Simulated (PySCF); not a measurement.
**C2H4Al2N2S2 ((H2Al-mu-NCS)2): density, localisation and related maps**

The calculation's input:

```
{"job": {"kind": "nmr", "xc": "PBE0", "basis": {"default": "pcSseg-1", "Al": "pcSseg-2"}}, "charge": 0, "multiplicity": 1}
Al     1.344728     0.305273    -0.521162
H      1.433620     0.844575    -2.006614
H      2.575127     0.074048     0.448699
N      0.128534    -1.255588    -0.440000
C      0.219524    -2.393579    -0.868765
S      0.334347    -3.847683    -1.416415
Al    -1.312463    -0.329119     0.556034
H     -1.370273    -0.862756     2.045183
H     -2.562298    -0.106647    -0.389872
N     -0.106850     1.240324     0.452736
C     -0.215639     2.389705     0.844972
S     -0.352897     3.858709     1.346185
```

Launched as:

```sh
OMP_NUM_THREADS=1 python probes_run.py task.json out
```

Geometry: PBE0-D3(BJ)/def2-SVP.

Computed with PBE0/pcSseg-1 Al:pcSseg-2, SCF density, gas phase, non-relativistic in PySCF.

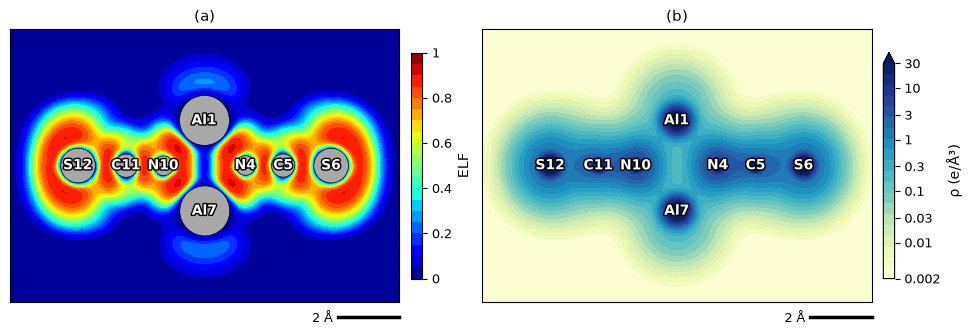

Figure 1. (a) electron localisation function; (b) electron density on the plane of atoms N4, Al7 and N10. Grey discs cover the atomic cores in the ELF map.

> Describe what can be read from this map.

Atoms in the plane: Al, N, C and S. C–N (1.22 Å): ρ at the midpoint is about 3 e/Å³; the ELF peaks at about 0.90 between the atoms (a multiple bond). C–S (1.56 Å): ρ is about 1.7 e/Å³ halfway; the ELF peaks at about 0.90 between the atoms (localised, covalent bonding). Al–N (1.98 Å): the density is about 0.53 e/Å³ at the midpoint; the ELF peaks at about 0.90 in the valence shell of N, 0.7 Å from its nucleus, and is about 0.70 at the midpoint. The ELF also peaks beside S12 and S6, away from the bonds: lone-pair regions.

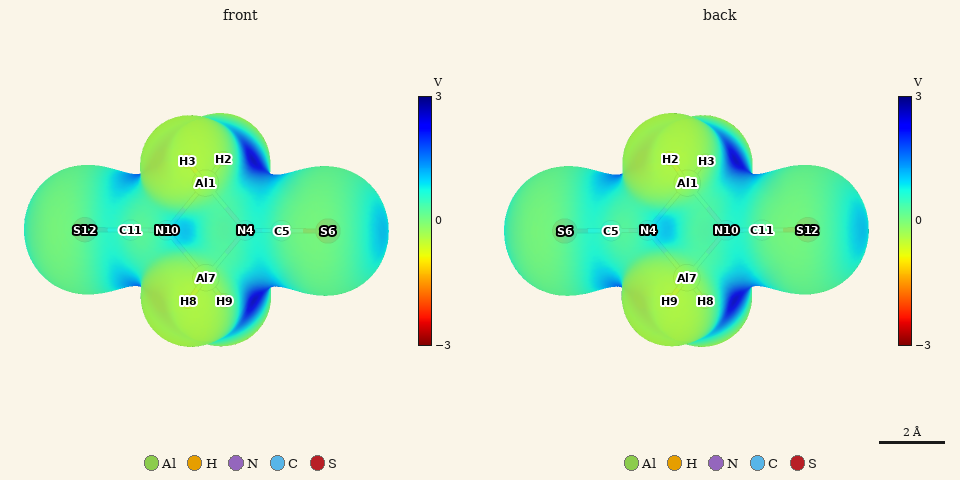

Figure 2. The electrostatic potential painted on the density surface at 0.002 e/bohr³, seen from the front and from behind; red is negative and blue positive.

> Which sites attract a positive test charge, and which a negative one?

A positive charge is drawn to the negative regions and a negative charge to the positive ones. The most negative region (about −0.4 V, or −9 kcal/mol for a unit charge) lies over H2, H3, H8 and H9, the most positive (about +2.4 V, or +55 kcal/mol for a unit charge) over Al1 and Al7.

The PBE0/pcSseg-1 Al:pcSseg-2 NMR shielding run behind this (12 atoms in its input) took 34 s of wall time on one thread of Arm Neoverse V2, with a peak memory of 1.1 GiB. The host was shared with other jobs.
